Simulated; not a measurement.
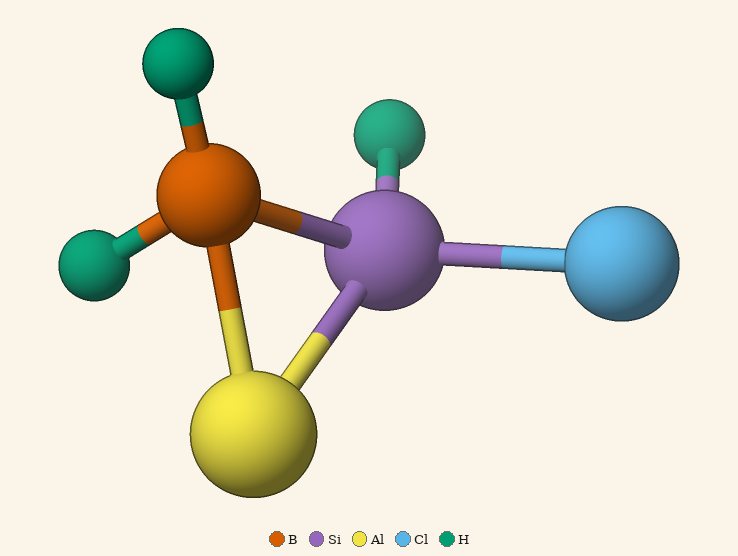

A ball-and-stick model of a molecule.

Computed geometry: PBE0-D4/def2-TZVP optimisation. No frequency run is at hand to confirm it as a minimum.

Give the formula.

AlBClH3Si, 7 atoms: 1 aluminium, 1 boron, 1 chlorine, 3 hydrogen and 1 silicon.

Which point group does it belong to?

C1.

How many atoms are distinct by symmetry?

7: 1 B, 1 Si, 1 Al, 1 Cl, 1 H, 1 H, 1 H.

Count the bonded pairs by element.

2 B–H, 1 B–Si, 1 Al–Si, 1 Al–B, 1 Si–H, 1 Cl–Si. Sticks follow a distance rule.

The parts below concern this one geometry. Atoms keep their numbers from picture to picture.

Geometry

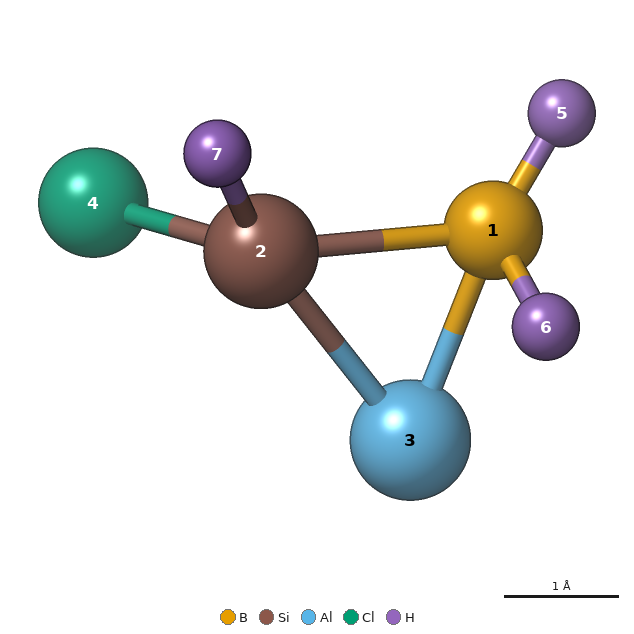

The atoms are numbered. No frequency run is at hand to confirm it as a minimum.

How are the neighbours of atom 1 arranged?

B1 has 4 neighbours (Si2 at 2.12, Al3 at 2.04, H5 at 1.19, H6 at 1.25 Å); the arrangement is see-saw.

Which bond is the longest?

Si2–Al3, 2.357 Å.

What is the dihedral angle Al3–B1–Si2–Cl4?

87° in size, that is about perpendicular.

Charges

The questions are on Mulliken charges. No frequency run is at hand to confirm it as a minimum. Level of theory: RKS PBE0-D4/def2-TZVP.

Which atom carries the highest charge (most positive or least negative)?

Si2 (0.19 e).

And the lowest?

Cl4 (−0.22 e).

Give the Mulliken charges atom by atom.

| atom | value (e) |
| --- | --- |
| B1 | −0.12 |
| Si2 | 0.19 |
| Al3 | 0.02 |
| Cl4 | −0.22 |
| H5 | 0.06 |
| H6 | 0.07 |
| H7 | 0.00 |

Electronic properties

No frequency run is at hand to confirm it as a minimum. Properties computed with RKS PBE0-D4/def2-TZVPP.

Predict the main results.

- HOMO energy (Kohn–Sham orbital): −6.35 eV
- LUMO energy (Kohn–Sham orbital): −3.37 eV
- HOMO–LUMO gap: 2.98 eV
- dispersion correction: −16.4 kJ/mol

Dipole moment

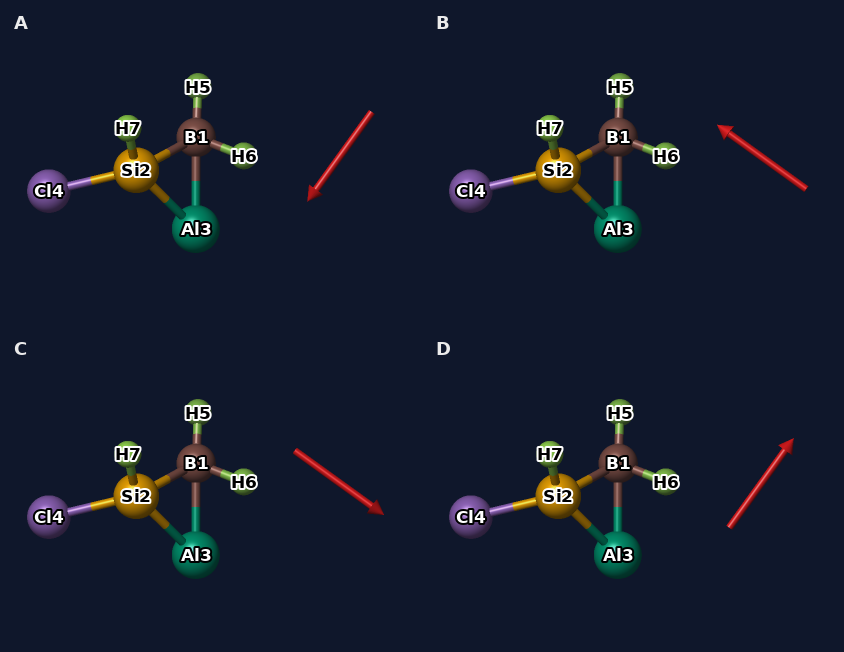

The same molecule four times, each with an arrow. No frequency run is at hand to confirm it as a minimum. Properties computed with RKS PBE0-D4/def2-TZVP.

Which arrow points along the dipole moment, from the negative to the positive end?

C. The dipole moment is 1.92 D; it points from the side of Cl4 to the side of Al3, H6 (the outermost atoms at the two ends).

Mulliken values depend strongly on the basis set and can even reverse the polarity of a bond.

Wall-clock times with 7 atoms in the input: PBE0-D4/def2-TZVPP, 4.7 s; PBE0-D4/def2-TZVP, 45 s. They ran on 2 threads of Arm Neoverse V1. Launch command: `dft run in.yaml --threads 2 --pin off --events-out ev --progress --plain --max-ram 4352MiB`. The times give a sense of scale, and aren't a controlled comparison. The hosts were shared, and the program was a development build.
